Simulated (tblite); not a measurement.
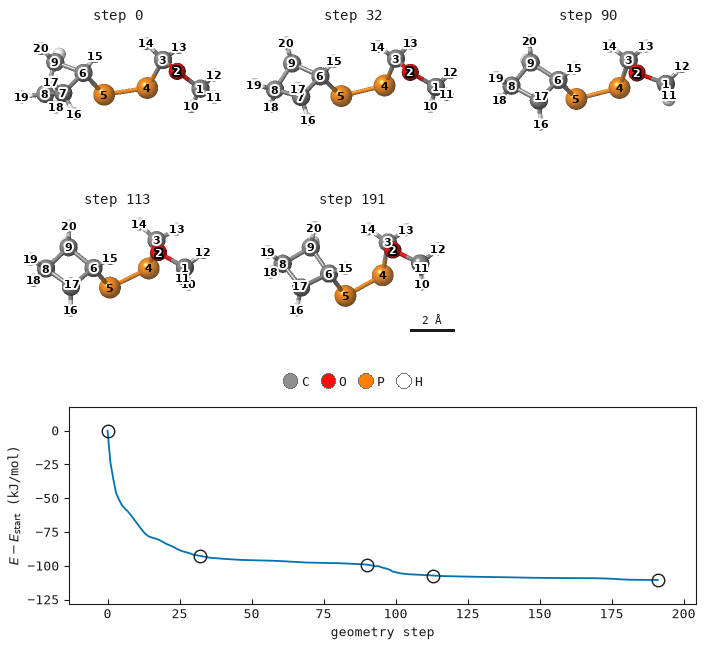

Frames of a relaxation of C6H12OP2, marked on the history of the run. Style: ball-and-stick. Shown at a tilt.

Computed with tblite, GFN2-xTB geometry optimisation, gas phase. 

**Describe the path.**

Over 191 geometry steps the energy falls by 110.5 kJ/mol. The largest move after the best rigid fit is that of an H atom, 1.76 Å. By element the largest moves are H 1.76 Å, O 0.98 Å, C 0.95 Å, P 0.85 Å. Near-neighbour distances that change, for instance: C–P 2.782 → 3.464 Å, C–P 1.830 → 1.874 Å, C–O 1.360 → 1.401 Å, C–P 1.867 → 1.903 Å. Among the angles between lasting bonds that change: P–P–C 118.5° → 107.5°, C–P–P 115.9° → 106.8°, P–C–H 119.4° → 110.4°. Among other motions, torsion angles change about C–P by about 50°, C–P by about 35°, C–C by about 30°. From step 0 to 32: an H atom moves most (0.96 Å), energy −92.6 kJ/mol. From step 32 to 90: an H atom moves most (0.77 Å), energy −6.54 kJ/mol. From step 90 to 113: an H atom moves most (0.73 Å), energy −8.06 kJ/mol. From step 113 to 191: H atoms move most (0.56 Å), energy −3.26 kJ/mol.

| step | E − E(0), kJ/mol |
| --- | --- |
| 0 | 0.00 |
| 1 | -23.56 |
| 2 | -35.84 |
| 3 | -46.39 |
| 4 | -51.14 |
| 5 | -55.25 |
| 6 | -57.55 |
| 7 | -59.70 |
| 8 | -62.20 |
| 9 | -65.04 |
| 10 | -67.93 |
| 20 | -83.33 |
| 29 | -91.09 |
| 39 | -94.61 |
| 48 | -95.77 |
| 58 | -96.32 |
| 67 | -97.43 |
| 77 | -97.97 |
| 86 | -98.60 |
| 96 | -101.68 |
| 105 | -106.32 |
| 115 | -107.49 |
| 124 | -107.97 |
| 134 | -108.32 |
| 143 | -108.72 |
| 153 | -109.02 |
| 162 | -109.10 |
| 172 | -109.33 |
| 181 | -110.27 |
| 191 | -110.48 |

Timing: the GFN2-xTB geometry optimisation behind this (21 atoms in its input) took 1.9 s (wall time) on one thread of Arm Neoverse V1, with a peak memory of 0.18 GiB. The host was shared, so the time is rough.
